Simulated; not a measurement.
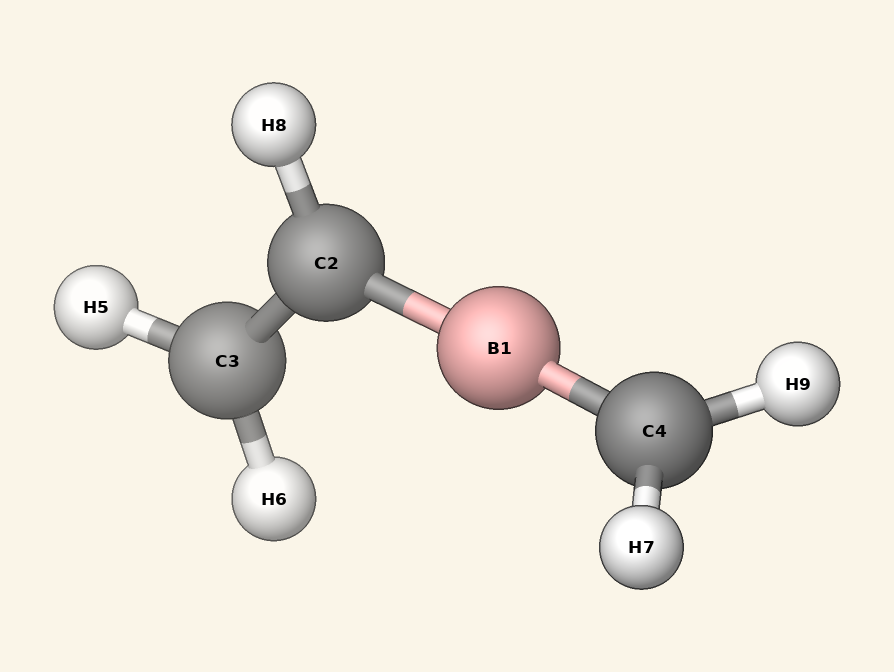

Numbered structure. The geometry was computed by an optimisation with PBE0-D4/def2-TZVP. No frequency run is at hand to confirm it as a minimum.

Give the bond lengths.

```tsv
bond	length (Å)
B1–C2	1.509
B1–C4	1.381
C2–C3	1.338
C2–H8	1.088
C3–H5	1.086
C3–H6	1.085
C4–H7	1.086
C4–H9	1.086
```

The PBE0-D4/def2-TZVP run behind this (9 atoms in its input) took 45 s of wall time on 2 threads of Intel Xeon Platinum 8259CL. The host was shared, and the program was a development build.
